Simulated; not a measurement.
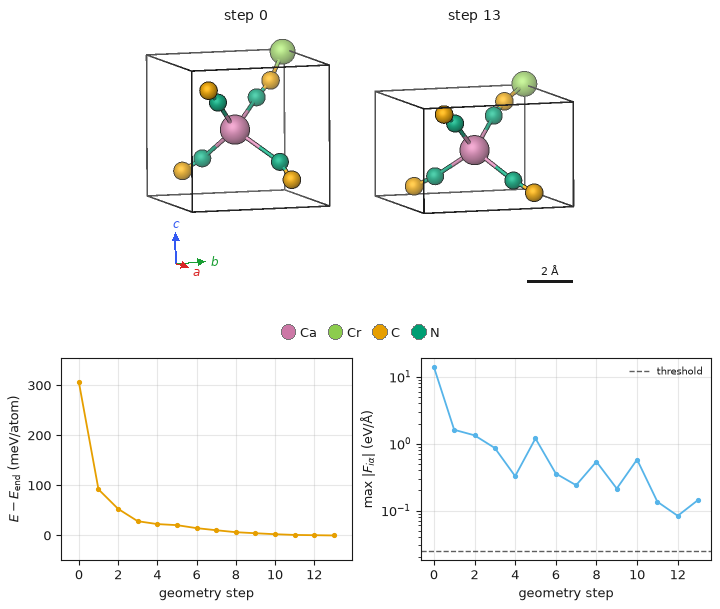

First and last geometry of a relaxation of solid CaCrC₄N₄ (a generated structure, set up in P1) (coarse preliminary run), with the history of the run. Style: ball-and-stick. Shown: the cell of the calculation, slightly off an axis.

Level of theory: DFT PBE, scalar-relativistic, plane waves, PAW. Settings: plane-wave cutoff 420 eV; k-point mesh 4 × 4 × 4; occupations gaussian; smearing width 0.2 eV; collinear spin; cell and atoms relaxed; force threshold 0.025 eV/Å; at most 60 steps.

What do the curves and the structures tell?

Answer. The run was cut off at its time limit before the relaxation converged, so the last structure is only a point on the way. The energy falls by 306 meV per atom in 13 geometry steps. The largest force component goes from 14 to 0.14 eV/Å. Pressure: 8.26 GPa at the start and −0.11 GPa at the end. The largest move relative to the cell is that of an N atom, 0.66 Å along [3 −1 −2]. By element the largest moves are N 0.66 Å, C 0.44 Å, Cr 0.33 Å, Ca 0.20 Å. Cell: a 6.393 → 6.982 Å (+9.2 %), b 6.479 → 7.044 Å (+8.7 %), c 6.381 → 4.731 Å (−25.9 %), α 89.6° → 89.2°, β 90.8° → 91.1°, γ 88.6° → 88.9°. Volume −12.0 %. Some distances before and after: C–Cr 1.808 → 2.044 Å, Ca–N 2.580 → 2.348 Å, C–Cr 2.211 → 2.039 Å, Ca–N 2.491 → 2.347 Å. Bond angles that change, for instance: C–Cr–C 108.0° → 151.3°, C–Cr–C 114.0° → 149.4°, Ca–N–C 144.6° → 172.5°. The space group stays P1 (No. 1). Cost: 9.6 min on 1 thread of Intel(R) Xeon(R) 6975P-C (Granite Rapids), with other jobs on the host, peak memory 0.9 GiB.

```csv
step,"E − E(0), meV/atom","largest force component, eV/Å","pressure, GPa","volume, Å³/atom"
0,0.00,14.0475,8.26,26.416
1,-214.13,1.6129,-0.28,25.822
2,-253.04,1.3334,-0.56,25.912
3,-277.74,0.8610,-0.79,25.896
4,-283.51,0.3266,-0.14,25.769
5,-285.63,1.1984,-1.17,25.443
6,-291.60,0.3575,-0.19,25.380
7,-295.77,0.2391,-0.10,25.204
8,-299.70,0.5382,-0.53,24.880
9,-301.80,0.2130,-0.32,24.591
10,-303.75,0.5788,-0.62,23.815
11,-305.18,0.1352,-0.04,23.564
12,-305.71,0.0834,-0.01,23.465
13,-306.25,0.1436,-0.11,23.257
```
